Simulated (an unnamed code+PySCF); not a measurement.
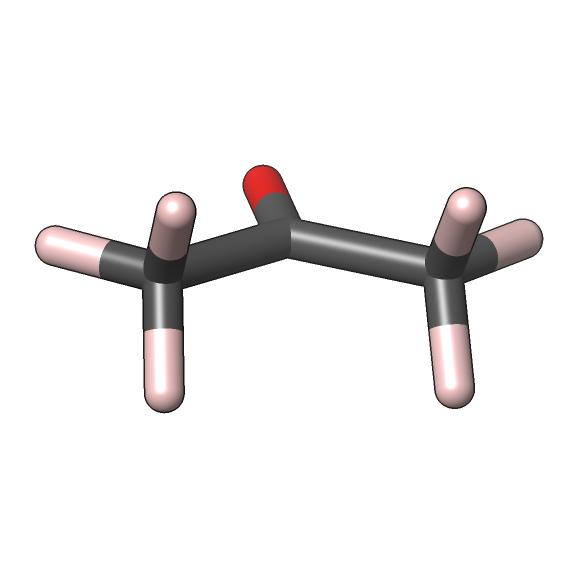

Simulated data, not a measurement (program: the unnamed code+PySCF).

Colours: oxygen red, carbon dark grey, hydrogen pink.

Geometry: a fixed input geometry, not necessarily a minimum.

**Give the formula.**

C3H6O, 10 atoms: 3 carbon, 6 hydrogen and 1 oxygen.

**What is its SMILES?**

CC(C)=O

**Name some functional groups or characteristic bonds that it holds.**

Among them: ketone.

**Does it have rings?**

It has no ring.
